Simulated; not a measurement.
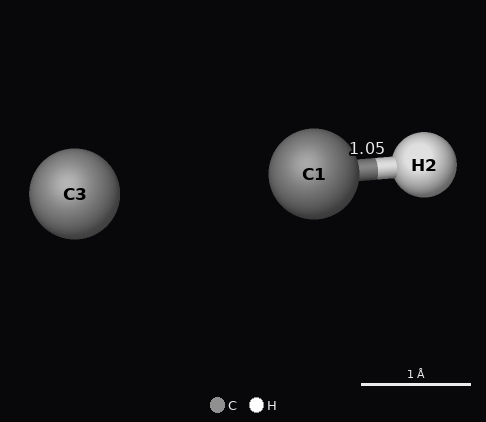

The species is neutral and a spin doublet. Geometry: a fixed input geometry, not necessarily a minimum. Basis: STO-3G. Computed at fixed atoms with the program. R, U and RO name restricted, unrestricted and restricted open-shell orbitals; core potentials come with def2 and Stuttgart sets past Kr, some runs use density fitting (about 1 meV), and each entry rests on the lowest determinant that the runs found.

```xyz
3
charge 0, multiplicity 2
C     0.0000    0.0000    0.0000
H     0.0000    0.0000   -1.0470
C     0.0000    0.0000    2.2758
```

Give total energies (hartree), correlation energies and ⟨S²⟩ of the determinant for RO-CCSD(T) (2 frozen); U-CCSD(T) (2 frozen).

```tsv
method	energy (Eh)	correlation (mEh)	⟨S²⟩
U-CCSD(T) (2 frozen)	-75.0647	-57.8	2.51
RO-CCSD(T) (2 frozen)	-75.0679	-339.9	0.75
```
